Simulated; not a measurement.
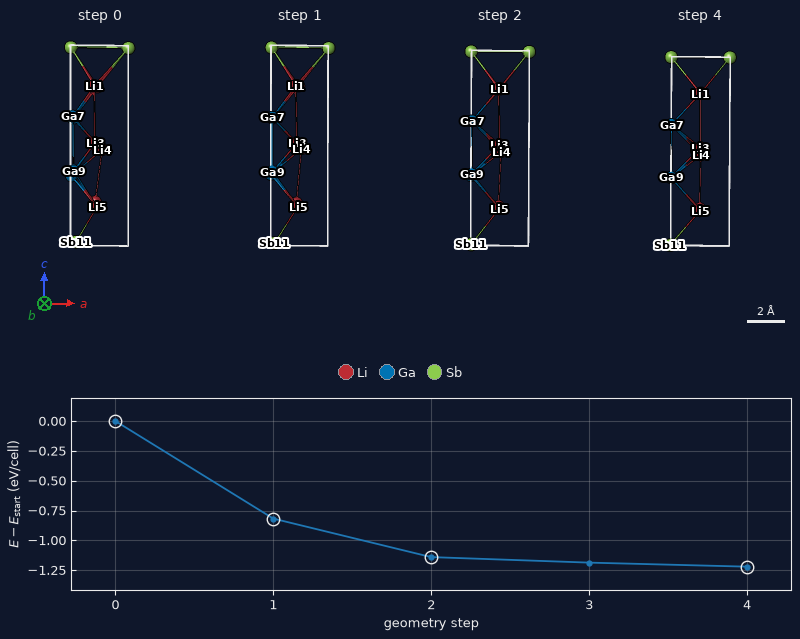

Frames of a relaxation of solid Li3Ga2Sb (a generated structure, set up in P1) (coarse preliminary run), marked on the history of the run. Style: ball-and-stick. Shown: the cell of the calculation, along the b axis.

Method: DFT PBE, scalar-relativistic, plane waves, PAW. Set-up: plane-wave cutoff 420 eV; k-point mesh 8 × 4 × 2; occupations gaussian; smearing width 0.2 eV; no spin polarisation; cell and atoms relaxed; force threshold 0.025 eV/Å; at most 60 steps.

> Describe the path.

The run was cut off at its time limit before the relaxation converged, so the last structure is only a point on the way. A Sb atom moves most relative to the cell: 0.40 Å in a general direction near [−3 −1 −1]. By element the largest moves are Sb 0.40 Å, Li 0.35 Å, Ga 0.23 Å. The drawn cell changes as follows: a 3.146 → 3.200 Å (+1.7 %), b 6.150 → 6.485 Å (+5.4 %), c 10.947 → 10.306 Å (−5.9 %), α 89.6° → 89.9°, β 90.7° → 90.0°; the volume changes by +1.0 %. Near-neighbour distances that change, for instance: Li–Sb 3.604 → 3.057 Å, Li–Li 2.676 → 3.187 Å, Li–Sb 3.470 → 2.980 Å, Ga–Li 2.396 → 2.855 Å. Among the angles between lasting bonds that change: Ga–Li–Sb 157.0° → 172.6°, Ga–Li–Sb 90.3° → 77.2°, Ga–Li–Sb 126.5° → 115.2°. The space group stays P1 (No. 1). Over 4 geometry steps the energy falls by 1.221 eV per cell of the calculation. Largest force component: 1.2 eV/Å at the start, 0.047 eV/Å at the end. Pressure: 2.55 GPa at the start and 0.20 GPa at the end. From step 0 to 1: a Sb atom moves most (0.19 Å), volume +0.6 %, energy −0.818 eV per cell of the calculation. From step 1 to 2: a Sb atom moves most (0.20 Å), volume +0.3 %, energy −0.323 eV per cell of the calculation. From step 2 to 4: a Li atom moves most (0.11 Å), energy −80.3 meV per cell of the calculation.

```json
{"step": "0", "E − E(0), meV/atom": "0.00", "largest force component, eV/Å": "1.2334", "pressure, GPa": "2.55", "volume, Å³/atom": "17.650"}
{"step": "1", "E − E(0), meV/atom": "-68.16", "largest force component, eV/Å": "0.6304", "pressure, GPa": "0.85", "volume, Å³/atom": "17.762"}
{"step": "2", "E − E(0), meV/atom": "-95.06", "largest force component, eV/Å": "0.2346", "pressure, GPa": "0.38", "volume, Å³/atom": "17.819"}
{"step": "3", "E − E(0), meV/atom": "-98.92", "largest force component, eV/Å": "0.1234", "pressure, GPa": "0.00", "volume, Å³/atom": "17.903"}
{"step": "4", "E − E(0), meV/atom": "-101.75", "largest force component, eV/Å": "0.0466", "pressure, GPa": "0.20", "volume, Å³/atom": "17.820"}
```

Run time: the PBE cell relaxation behind this (12 atoms in its input) was stopped at its time limit after 5.8 min of wall time on one thread of Arm Neoverse V1, with a peak memory of 0.64 GiB. Command: `dft run input.yaml --threads 1 --pin off --max-ram 2048MiB --backend cpu --events-out ev --progress --plain --runs-dir out`. The host was shared with other jobs. The program was a development build.
